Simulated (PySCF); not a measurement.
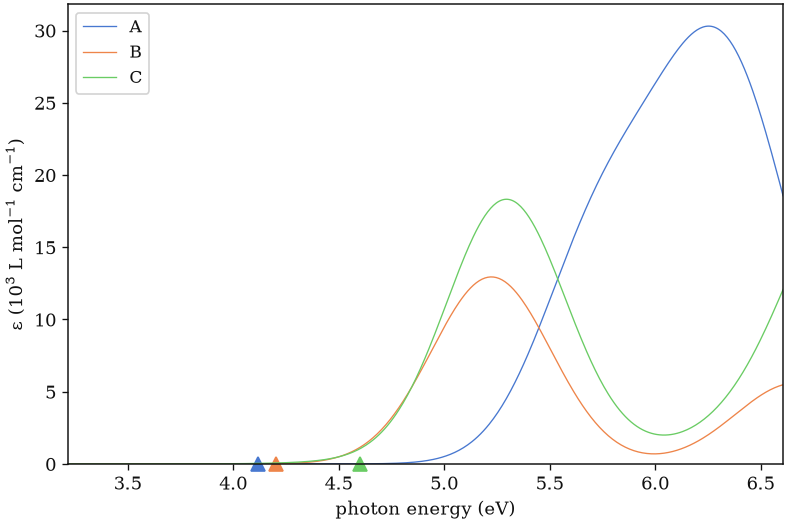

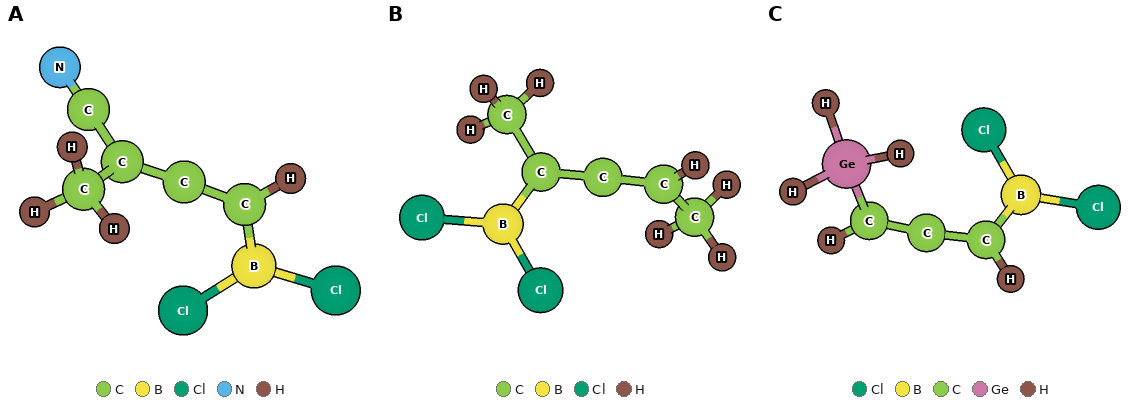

Related molecules: A is C₅H₄BCl₂N, SMILES CC(=C=CB(Cl)Cl)C#N; B is C₅H₇BCl₂, SMILES CC=C=C(C)B(Cl)Cl; C is C₃H₅BCl₂Ge, SMILES ClB(Cl)C=C=[CH][GeH3], singlet. Vertical TDDFT absorption, PBE0/def2-SVPD in PySCF 2.14.0, at a GFN2-xTB geometry (no frequency check); Gaussians of 1/e half-width 0.40 eV, triangles mark S1, and the range ends where the computed states of one molecule run out.

How does the lowest singlet move?

Answer. A: 4.12 eV (f = 0.000, mainly HOMO → LUMO (98 %)); B: 4.20 eV (f = 0.000, mainly HOMO → LUMO (98 %)); C: 4.60 eV (f = 0.004, mainly HOMO−1 → LUMO (81 %)). From A to B it shifts 0.09 eV to the blue. From A to C it shifts 0.49 eV to the blue; the leading orbital pair differs.

And the brightest state of each within the range drawn?

Answer. A: S3 at 5.74 eV, f = 0.37; B: S2 at 5.22 eV, f = 0.32; C: S2 at 5.29 eV, f = 0.45.

Limits of at least one run: core orbitals are frozen in the response; one conformer of a flexible molecule; the tight-binding geometry is rougher than a DFT one and adds to the error.

Run times: 3 timed runs behind this (TDDFT PBE0/def2-SVPD; inputs of 12 to 15 atoms) took 72 to 81 s of wall time each, on one thread of Arm Neoverse V1. The hosts were shared, so the times are rough.
